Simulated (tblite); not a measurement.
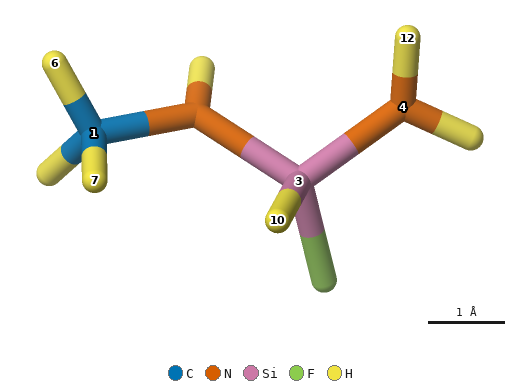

**Figure 1.** The structure as given in the input (stick view, seen at a tilt; atoms are numbered from 1 in the order of the input). Bond lengths as drawn: C–H 1.09 to 1.10 Å, C–N 1.45 Å, F–Si 1.61 Å, H–N 1.01 Å, H–Si 1.48 Å and N–Si 1.69 to 1.70 Å.

**Geometry relaxation, with input and output: CH$_{7}$FN$_{2}$Si (part 1 of 4)**

The run: geometry relaxation of CH$_{7}$FN$_{2}$Si, SMILES CN[SiH](N)F. Method and program: GFN2-xTB, R-SCC, GBSA solvent acetonitrile (tblite 0.8.0).

The geometry comes from this level: PBE0-D4/def2-TZVP.

## Input (xtb_job.py)
```python
"""GFN2-xTB harmonic vibrations with ASE"""
import json
import numpy as np
from ase import Atoms
from tblite.ase import TBLite
from ase.units import kcal, mol as mol_
from ase.units import Debye
from ase.optimize import LBFGS
from ase.vibrations import Infrared
from ase.thermochemistry import IdealGasThermo

system = Atoms(
    symbols=["C", "N", "Si", "N", "F", "H", "H", "H", "H", "H", "H", "H"],
    positions=[
        [-1.430400, 1.177200, 0.532100],
        [-0.091000, 0.691400, 0.282100],
        [0.310200, -0.719100, -0.562400],
        [1.879200, -1.180900, -0.098300],
        [0.415400, -0.589200, -2.158800],
        [-1.539700, 1.534700, 1.560600],
        [-2.144700, 0.362300, 0.394500],
        [-1.722800, 1.987900, -0.144800],
        [0.632600, 1.378300, 0.426400],
        [-0.815000, -1.661300, -0.348100],
        [2.459600, -1.721600, -0.717100],
        [2.123500, -1.315000, 0.867800],
    ],
)
start = system.get_positions()

system.calc = TBLite(
    method="GFN2-xTB",
    accuracy=0.1,
    max_iterations=50,
    electronic_temperature=1000,
    solvation=("gbsa", "acetonitrile"),
    verbosity=0,
)
opt = LBFGS(system, trajectory="opt.traj", logfile="-")
done = opt.run(fmax=0.005, steps=300)
print("converged:", done, "after", opt.nsteps, "steps")
print("Final positions (angstrom):")
for a in system:
    print(f"{a.symbol:<2} {a.x:12.6f} {a.y:12.6f} {a.z:12.6f}")
print(f"E: {system.get_potential_energy() / (kcal / mol_):.6f} kcal/mol")
print(f"Dipole: {np.linalg.norm(system.get_dipole_moment()) / Debye:.4f} D")
print("Charges:", np.round(system.get_charges(), 4))
vib = Infrared(system, delta=0.005, nfree=4)
vib.run()
vib.summary()
nvib = 3 * len(system) - 6
keep = np.sort(np.argsort(np.abs(vib.get_energies()))[-nvib:])  # drop translations and rotations, keep imaginary modes
hnu = vib.get_energies()[keep]
thermo = IdealGasThermo(vib_energies=hnu, potentialenergy=system.get_potential_energy(), atoms=system, geometry="nonlinear",
                        symmetrynumber=1, spin=0.0, ignore_imag_modes=True)
G = thermo.get_gibbs_energy(temperature=298.15, pressure=100000.0)
H, S = thermo.get_enthalpy(298.15, verbose=False), thermo.get_entropy(298.15, 100000.0, verbose=False)
json.dump(dict(energy=system.get_potential_energy(), forces=system.get_forces().tolist(), dipole=system.get_dipole_moment().tolist(), charges=system.get_charges().tolist(),
               symbols=system.get_chemical_symbols(), start=start.tolist(), final=system.positions.tolist(), success=bool(done), hnu=[[e.real, e.imag] for e in hnu], G=G, H=H, S=S, zpe=thermo.get_ZPE_correction(), intensities=vib.intensities[keep].tolist()), open("results.json", "w"))
```

Machine: 1 thread of Intel Xeon (Granite Rapids), 192 GiB of memory available, shared host.

Launch command:
```bash
python xtb_job.py
```

## Log
```
Step     Time          Energy          fmax
LBFGS:    0 17:40:01     -492.969963        1.090468
LBFGS:    1 17:40:01     -492.990194        0.398443
LBFGS:    2 17:40:01     -492.995386        0.173137
LBFGS:    3 17:40:01     -492.997449        0.172764
LBFGS:    4 17:40:01     -493.004261        0.243202
LBFGS:    5 17:40:01     -493.006472        0.155038
LBFGS:    6 17:40:01     -493.007686        0.097693
LBFGS:    7 17:40:01     -493.008483        0.110413
LBFGS:    8 17:40:01     -493.009545        0.112214
LBFGS:    9 17:40:01     -493.010417        0.088291
LBFGS:   10 17:40:01     -493.010994        0.067115
LBFGS:   11 17:40:01     -493.011346        0.052543
LBFGS:   12 17:40:01     -493.011688        0.065076
LBFGS:   13 17:40:01     -493.012053        0.058633
LBFGS:   14 17:40:01     -493.012373        0.054533
LBFGS:   15 17:40:01     -493.012625        0.053642
LBFGS:   16 17:40:01     -493.012848        0.055709
LBFGS:   17 17:40:01     -493.013094        0.063864
LBFGS:   18 17:40:01     -493.013369        0.052232
LBFGS:   19 17:40:01     -493.013620        0.044521
LBFGS:   20 17:40:01     -493.013815        0.041269
LBFGS:   21 17:40:01     -493.013987        0.039582
LBFGS:   22 17:40:01     -493.014182        0.042510
LBFGS:   23 17:40:01     -493.014414        0.045138
LBFGS:   24 17:40:01     -493.014669        0.045640
LBFGS:   25 17:40:01     -493.014918        0.049293
LBFGS:   26 17:40:01     -493.015157        0.040322
LBFGS:   27 17:40:01     -493.015396        0.047893
LBFGS:   28 17:40:01     -493.015650        0.052233
LBFGS:   29 17:40:01     -493.015937        0.051934
LBFGS:   30 17:40:01     -493.016261        0.052212
LBFGS:   31 17:40:01     -493.016588        0.053765
LBFGS:   32 17:40:01     -493.016879        0.043087
LBFGS:   33 17:40:01     -493.017138        0.041867
LBFGS:   34 17:40:01     -493.017440        0.053039
LBFGS:   35 17:40:01     -493.017852        0.057240
LBFGS:   36 17:40:01     -493.018305        0.054587
LBFGS:   37 17:40:01     -493.018630        0.040514
LBFGS:   38 17:40:01     -493.018801        0.031563
LBFGS:   39 17:40:01     -493.018934        0.033120
LBFGS:   40 17:40:01     -493.019065        0.029534
LBFGS:   41 17:40:01     -493.019186        0.027357
LBFGS:   42 17:40:01     -493.019289        0.024540
LBFGS:   43 17:40:01     -493.019397        0.031615
LBFGS:   44 17:40:02     -493.019538        0.039326
LBFGS:   45 17:40:02     -493.019713        0.042413
LBFGS:   46 17:40:02     -493.019876        0.038255
LBFGS:   47 17:40:02     -493.019987        0.025097
LBFGS:   48 17:40:02     -493.020073        0.026866
LBFGS:   49 17:40:02     -493.020168        0.031918
LBFGS:   50 17:40:02     -493.020278        0.028445
LBFGS:   51 17:40:02     -493.020391        0.026778
LBFGS:   52 17:40:02     -493.020488        0.021802
LBFGS:   53 17:40:02     -493.020565        0.021100
LBFGS:   54 17:40:02     -493.020629        0.023539
LBFGS:   55 17:40:02     -493.020684        0.016594
LBFGS:   56 17:40:02     -493.020730        0.016294
LBFGS:   57 17:40:02     -493.020762        0.013983
LBFGS:   58 17:40:02     -493.020782        0.012582
LBFGS:   59 17:40:02     -493.020799        0.010710
LBFGS:   60 17:40:02     -493.020821        0.009755
LBFGS:   61 17:40:02     -493.020844        0.011754
LBFGS:   62 17:40:02     -493.020863        0.009333
LBFGS:   63 17:40:02     -493.020874        0.006870
LBFGS:   64 17:40:02     -493.020883        0.007387
LBFGS:   65 17:40:02     -493.020896        0.010206
LBFGS:   66 17:40:02     -493.020918        0.014867
LBFGS:   67 17:40:02     -493.020944        0.015498
LBFGS:   68 17:40:02     -493.020960        0.010142
LBFGS:   69 17:40:02     -493.020967        0.005863
LBFGS:   70 17:40:02     -493.020971        0.006346
LBFGS:   71 17:40:02     -493.020979        0.010187
LBFGS:   72 17:40:02     -493.020990        0.011093
LBFGS:   73 17:40:02     -493.021000        0.008986
LBFGS:   74 17:40:02     -493.021007        0.009877
LBFGS:   75 17:40:02     -493.021015        0.009214
LBFGS:   76 17:40:02     -493.021027        0.011538
LBFGS:   77 17:40:02     -493.021043        0.014389
LBFGS:   78 17:40:02     -493.021057        0.010726
LBFGS:   79 17:40:02     -493.021064        0.005856
LBFGS:   80 17:40:02     -493.021068        0.006000
LBFGS:   81 17:40:02     -493.021073        0.007662
LBFGS:   82 17:40:02     -493.021080        0.008459
LBFGS:   83 17:40:02     -493.021087        0.006195
LBFGS:   84 17:40:02     -493.021091        0.005397
LBFGS:   85 17:40:02     -493.021093        0.004759
converged: True after 85 steps
Final positions (angstrom):
C     -1.439259     1.199703     0.499200
N     -0.124862     0.601862     0.433474
Si     0.285932    -0.766236    -0.495386
N      1.938927    -1.079844    -0.164653
F      0.270251    -0.544937    -2.112538
H     -1.593869     1.656202     1.478267
H     -2.188513     0.425252     0.352253
H     -1.584084     1.964932    -0.271563
H      0.604337     1.257923     0.667189
H     -0.728763    -1.797373    -0.324125
H      2.431571    -1.676278    -0.808957
H      2.205233    -1.296507     0.780838
E: -11369.336597 kcal/mol
Dipole: 2.6380 D
Charges: [-0.0345 -0.3315  0.5654 -0.4217 -0.3278  0.0453  0.0378  0.0278  0.1718
 -0.0795  0.1709  0.176 ]
-------------------------------------
 Mode    Frequency        Intensity
  #    meV     cm^-1   (D/Å)^2 amu^-1
-------------------------------------
  0    2.1i     17.3i     0.0180
  1    0.7i      5.6i     0.0397
  2    0.0i      0.1i     0.0000
  3    0.0i      0.0i     0.0000
  4    0.0       0.1      0.0000
  5    1.2      10.1      0.0414
  6    8.0      64.6      0.0752
  7   13.1     105.5      0.1262
  8   21.6     174.2      0.0424
  9   26.7     215.7      0.2100
 10   29.6     239.0      0.4728
 11   33.7     271.6      0.6815
 12   42.0     338.8      0.7069
 13   55.8     449.8      2.7349
 14   68.5     552.5      6.1458
 15   81.7     659.0      4.5919
 16   85.8     691.8      4.1448
 17   88.7     715.2      1.8505
 18   98.4     793.6      0.6469
 19  108.0     871.3      7.1903
 20  115.5     931.6      4.5485
 21  132.3    1066.7      0.9507
 22  137.2    1106.7      0.0671
 23  144.3    1163.8      2.5537
 24  168.7    1360.9      3.4185
 25  175.5    1415.2      0.0682
 26  183.9    1482.9      0.0666
 27  185.1    1492.8      0.0555
 28  186.4    1503.4      1.7546
 29  283.5    2286.9      8.3027
 30  360.3    2906.3      2.1769
 31  368.7    2974.1      1.5081
 32  375.6    3029.0      0.9257
 33  428.4    3455.0      0.2856
 34  432.5    3488.7      0.6525
 35  437.4    3527.9      0.0769
-------------------------------------
Zero-point energy: 2.439 eV
Static dipole moment: 2.638 D
Maximum force on atom in `equilibrium`: 0.0048 eV/Å

Enthalpy components at T = 298.15 K:
===============================
Enthalpy components at T = 298.15 K:
===============================
E_pot               -493.021 eV
E_ZPE                  2.438 eV
Cv_trans (0->T)        0.039 eV
Cv_rot (0->T)          0.039 eV
Cv_vib (0->T)          0.139 eV
-------------------------------
U                   -490.367 eV
===============================
(C_v -> C_p)           0.026 eV
-------------------------------
H                   -490.341 eV
===============================

Entropy components at T = 298.15 K and P = 100000.0 Pa:
=================================================
{"":15s}{"S":13s}     {"T*S:13s}
S_trans (1 bar)    0.0017157 eV/K        0.512 eV
S_rot              0.0011528 eV/K        0.344 eV
S_elec             0.0000000 eV/K        0.000 eV
S_vib              0.0008546 eV/K        0.255 eV
S (1 bar -> P)    -0.0000000 eV/K       -0.000 eV
-------------------------------------------------
S                  0.0037231 eV/K        1.110 eV
=================================================

Free energy components at T = 298.15 K and P = 100000.0 Pa:
=======================
    H       -490.341 eV
 -T*S         -1.110 eV
-----------------------
    G       -491.451 eV
=======================
```

## Trajectory as extended XYZ (Å, eV, eV/Å), 66 of the 86 frames kept, from step=0 to step=85
```
12
Properties=species:S:1:pos:R:3:forces:R:3 step=0 energy=-492.96996
C    -1.4304    1.1772    0.5321   -0.1485  -0.0221   0.0432
N    -0.0910    0.6914    0.2821   -0.1540   0.2895   0.1585
Si    0.3102   -0.7191   -0.5624   -0.6029  -0.7052   0.5730
N     1.8792   -1.1809   -0.0983    0.3674   0.0730   0.0538
F     0.4154   -0.5892   -2.1588    0.0317   0.0601  -0.6168
H    -1.5397    1.5347    1.5606    0.1443   0.0103  -0.0389
H    -2.1447    0.3623    0.3945    0.1649   0.0506  -0.0293
H    -1.7228    1.9879   -0.1448    0.1075  -0.0061  -0.0167
H     0.6326    1.3783    0.4264   -0.1320   0.1153   0.0696
H    -0.8150   -1.6613   -0.3481    0.3239   0.1865  -0.1640
H     2.4596   -1.7216   -0.7171   -0.0684  -0.0144   0.0587
H     2.1235   -1.3150    0.8678   -0.0339  -0.0374  -0.0911
12
Properties=species:S:1:pos:R:3:forces:R:3 step=1 energy=-492.99019
C    -1.4325    1.1769    0.5327   -0.0786   0.0790   0.0373
N    -0.0932    0.6955    0.2844   -0.0812  -0.0507   0.0079
Si    0.3016   -0.7292   -0.5542   -0.1429  -0.2862   0.2376
N     1.8844   -1.1799   -0.0975    0.0064   0.2293  -0.0564
F     0.4158   -0.5883   -2.1676   -0.0094   0.0086  -0.1547
H    -1.5376    1.5349    1.5600    0.1031   0.0275   0.0021
H    -2.1423    0.3630    0.3941    0.0836  -0.0150  -0.0335
H    -1.7213    1.9878   -0.1450    0.0769   0.0040  -0.0164
H     0.6307    1.3800    0.4274   -0.0912   0.1484   0.0667
H    -0.8104   -1.6586   -0.3504    0.1127   0.0081  -0.1198
H     2.4586   -1.7218   -0.7163    0.0025  -0.0849  -0.0108
H     2.1230   -1.3155    0.8665    0.0181  -0.0682   0.0400
12
Properties=species:S:1:pos:R:3:forces:R:3 step=3 energy=-492.99745
C    -1.4351    1.1793    0.5339    0.0273   0.0026  -0.0017
N    -0.0957    0.6946    0.2851   -0.0084  -0.0486  -0.0032
Si    0.2962   -0.7391   -0.5465    0.0766   0.0534  -0.0472
N     1.8876   -1.1714   -0.0989    0.0693   0.1395  -0.0149
F     0.4152   -0.5883   -2.1721   -0.0374  -0.0297   0.1228
H    -1.5333    1.5363    1.5606    0.0599   0.0416   0.0296
H    -2.1391    0.3625    0.3927    0.0158  -0.0099  -0.0159
H    -1.7180    1.9884   -0.1460    0.0441   0.0318  -0.0234
H     0.6254    1.3850    0.4299   -0.1245   0.0393   0.0276
H    -0.8070   -1.6598   -0.3555   -0.0626  -0.1417  -0.0765
H     2.4574   -1.7245   -0.7157   -0.0581  -0.0297   0.0300
H     2.1233   -1.3183    0.8665   -0.0019  -0.0488  -0.0270
12
Properties=species:S:1:pos:R:3:forces:R:3 step=4 energy=-493.00426
C    -1.4362    1.1819    0.5350    0.0754  -0.0521  -0.0185
N    -0.0986    0.6910    0.2861   -0.0118  -0.0259   0.0059
Si    0.2946   -0.7469   -0.5413    0.1320   0.1873  -0.0816
N     1.8981   -1.1526   -0.1008    0.0249   0.0781  -0.0051
F     0.4117   -0.5904   -2.1688   -0.0400  -0.0388   0.1508
H    -1.5238    1.5411    1.5636    0.0026   0.0149  -0.0344
H    -2.1340    0.3613    0.3900   -0.0594   0.0343   0.0230
H    -1.7111    1.9915   -0.1489    0.0186   0.0062   0.0149
H     0.6097    1.3931    0.4347   -0.0227  -0.0293  -0.0073
H    -0.8077   -1.6714   -0.3669   -0.0529  -0.1375  -0.0447
H     2.4512   -1.7291   -0.7123   -0.0581  -0.0143   0.0057
H     2.1232   -1.3247    0.8635   -0.0086  -0.0229  -0.0086
12
Properties=species:S:1:pos:R:3:forces:R:3 step=5 energy=-493.00647
C    -1.4357    1.1823    0.5352    0.0509  -0.0484  -0.0198
N    -0.0998    0.6892    0.2867   -0.0105  -0.0034   0.0182
Si    0.2955   -0.7475   -0.5403    0.0810   0.1282  -0.0322
N     1.9033   -1.1435   -0.1015    0.0044   0.0489  -0.0061
F     0.4096   -0.5919   -2.1651   -0.0321  -0.0294   0.0841
H    -1.5198    1.5433    1.5642   -0.0170   0.0004  -0.0581
H    -2.1328    0.3613    0.3892   -0.0797   0.0498   0.0364
H    -1.7079    1.9929   -0.1498    0.0124  -0.0119   0.0303
H     0.6025    1.3960    0.4367    0.0359  -0.0392  -0.0146
H    -0.8086   -1.6783   -0.3725    0.0170  -0.0780  -0.0374
H     2.4476   -1.7313   -0.7107   -0.0524  -0.0073  -0.0073
H     2.1229   -1.3278    0.8619   -0.0100  -0.0096   0.0065
12
Properties=species:S:1:pos:R:3:forces:R:3 step=7 energy=-493.00848
C    -1.4341    1.1809    0.5346   -0.0250   0.0018  -0.0035
N    -0.1006    0.6881    0.2882    0.0141   0.0087   0.0277
Si    0.2982   -0.7440   -0.5399   -0.0273  -0.0363   0.0442
N     1.9078   -1.1349   -0.1019    0.0120   0.0209   0.0064
F     0.4066   -0.5941   -2.1601   -0.0151  -0.0050  -0.0428
H    -1.5177    1.5449    1.5619   -0.0223  -0.0007  -0.0275
H    -2.1358    0.3638    0.3904   -0.0655   0.0354   0.0288
H    -1.7048    1.9931   -0.1490    0.0073  -0.0112   0.0102
H     0.5995    1.3963    0.4374    0.0667  -0.0222  -0.0065
H    -0.8067   -1.6859   -0.3786    0.1062   0.0066  -0.0296
H     2.4423   -1.7331   -0.7100   -0.0408  -0.0016  -0.0145
H     2.1221   -1.3303    0.8609   -0.0103   0.0035   0.0071
12
Properties=species:S:1:pos:R:3:forces:R:3 step=8 energy=-493.00955
C    -1.4337    1.1799    0.5339   -0.0487   0.0299   0.0098
N    -0.1005    0.6877    0.2899    0.0209   0.0013   0.0261
Si    0.2995   -0.7422   -0.5387   -0.0479  -0.0888   0.0397
N     1.9102   -1.1300   -0.1018    0.0206   0.0032   0.0132
F     0.4045   -0.5956   -2.1583   -0.0071   0.0063  -0.0742
H    -1.5178    1.5456    1.5595   -0.0216   0.0097   0.0182
H    -2.1402    0.3665    0.3923   -0.0394   0.0156   0.0139
H    -1.7032    1.9927   -0.1480    0.0011   0.0047  -0.0206
H     0.6009    1.3952    0.4374    0.0535  -0.0138   0.0011
H    -0.8022   -1.6898   -0.3825    0.1093   0.0190  -0.0167
H     2.4381   -1.7340   -0.7103   -0.0331   0.0039  -0.0099
H     2.1213   -1.3314    0.8607   -0.0077   0.0090  -0.0007
12
Properties=species:S:1:pos:R:3:forces:R:3 step=9 energy=-493.01042
C    -1.4340    1.1794    0.5335   -0.0448   0.0433   0.0191
N    -0.1001    0.6873    0.2919    0.0135  -0.0104   0.0205
Si    0.3001   -0.7418   -0.5371   -0.0321  -0.0817   0.0095
N     1.9125   -1.1253   -0.1016    0.0168  -0.0097   0.0088
F     0.4024   -0.5968   -2.1578   -0.0018   0.0120  -0.0664
H    -1.5183    1.5464    1.5575   -0.0207   0.0205   0.0537
H    -2.1450    0.3693    0.3943   -0.0097   0.0020   0.0000
H    -1.7017    1.9925   -0.1476   -0.0042   0.0180  -0.0445
H     0.6031    1.3939    0.4373    0.0268  -0.0151   0.0059
H    -0.7963   -1.6933   -0.3864    0.0796   0.0029  -0.0006
H     2.4337   -1.7348   -0.7107   -0.0218   0.0071  -0.0040
H     2.1205   -1.3321    0.8606   -0.0017   0.0111  -0.0020
12
Properties=species:S:1:pos:R:3:forces:R:3 step=10 energy=-493.01099
C    -1.4348    1.1798    0.5336   -0.0208   0.0403   0.0211
N    -0.0998    0.6868    0.2937   -0.0055  -0.0207   0.0135
Si    0.3004   -0.7425   -0.5360   -0.0012  -0.0294  -0.0223
N     1.9142   -1.1223   -0.1014    0.0034  -0.0120   0.0045
F     0.4009   -0.5975   -2.1584    0.0004   0.0121  -0.0357
H    -1.5191    1.5474    1.5572   -0.0191   0.0258   0.0589
H    -2.1485    0.3714    0.3957    0.0135   0.0006  -0.0071
H    -1.7007    1.9927   -0.1481   -0.0050   0.0198  -0.0474
H     0.6052    1.3927    0.4374    0.0003  -0.0227   0.0072
H    -0.7910   -1.6960   -0.3890    0.0365  -0.0278   0.0119
H     2.4303   -1.7352   -0.7112   -0.0067   0.0031  -0.0032
H     2.1199   -1.3325    0.8606    0.0040   0.0109  -0.0015
```

Timing: the tblite run behind this (12 atoms in its input) took 1.5 s on one thread of Intel Xeon 6975P-C (Granite Rapids). The machine was shared with other jobs.
